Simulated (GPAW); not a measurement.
# Deformation density of CsCdF₃

CsCdF₃, cubic, space group Pm3̄m (No. 221), a = 4.526 Å. Plotted is the density by PBE in GPAW (a 550 eV cutoff and 4 × 4 × 4 k-points) minus the superposed densities of free spherical atoms, in a plane that holds the shortest Cd–F distance. The cell and the atoms were relaxed with PBE first. Red marks more electrons than in the free atoms, blue fewer; grey discs hide the 0.65 Å about each nucleus in or near the plane.

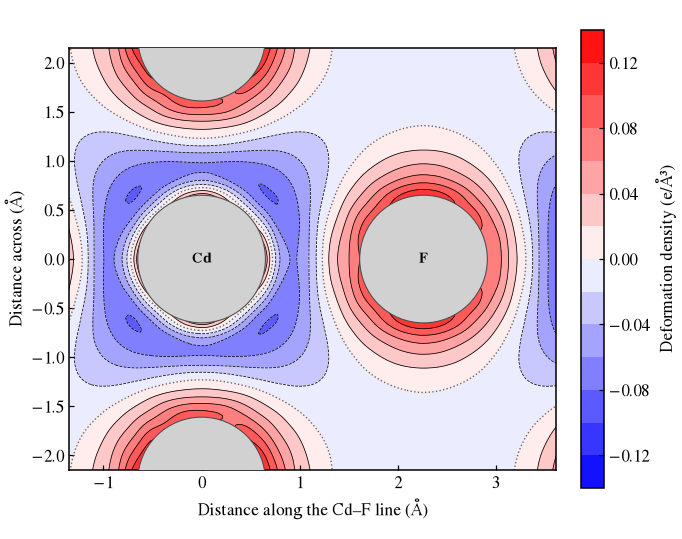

Cd and F are 2.26 Å apart. Halfway between them the deformation density is −0.035 e/Å³. A shell of extra density surrounds F, while Cd is ringed by a deficit. Summed over the region nearest to each atom, the charges are F −0.22 e, Cs +0.13 e and Cd +0.52 e (positive: electrons lost). Charges counted in this way are much smaller than oxidation numbers.

Unless a measurement is named, the values are calculated.

The run (GPAW, SCF and density, PBE, CsCdF3, 5 atoms, k-mesh 4×4×4, cutoff 550 eV) took 6 s on 4 MPI ranks of Arm Neoverse V2, shared host.
